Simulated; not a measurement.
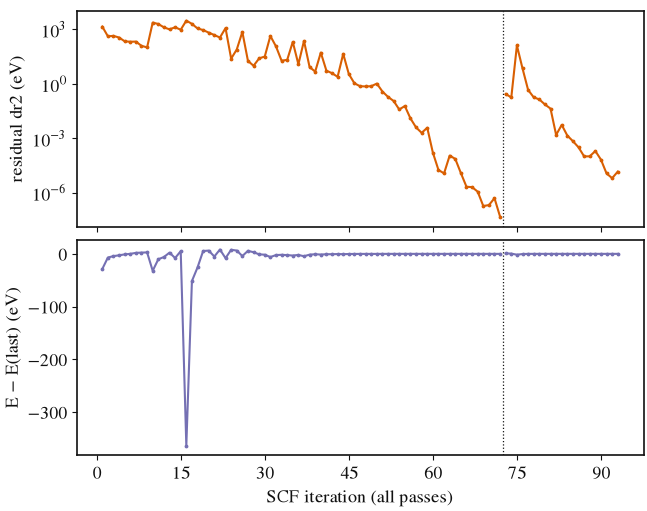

The plot shows the SCF iterations of a calculation: density residual dr2, Harris–Foulkes energy less its last value. Each stretch between dotted lines is the SCF of one geometry step of a relaxation. dr2 is the charge part; the magnetisation has a residual of its own.

- system: Gd$_{3}$YSe$_{4}$ (16 atoms in the cell)
- method: unnamed code, DFT PBE, scalar-relativistic, plane waves, PAW; cutoff 420 eV, 4×4×4 k-mesh, Gaussian smearing of 0.05 eV, collinear spins

Did the calculation converge?

It was still iterating, at step 93, when the time limit ended it. There are 2 passes, of 72 and 21 iterations. In pass 2 (steps counted along the axis), the residual first shoots up to about 130 at step 75. It then comes down slowly and unevenly, and has reached only 1.5 × 10⁻⁵ when the run stops. The program keeps the magnetisation out of the quasi-Newton mixer until iteration 15 and then restarts the mixer with it.

The PBE cell relaxation behind this (16 atoms in its input) was stopped at its time limit after 10 min of wall time on 8 threads of Intel Xeon Platinum 8375C (Ice Lake), with a peak memory of 5.3 GiB. The host was shared with other jobs. The program was a development build.
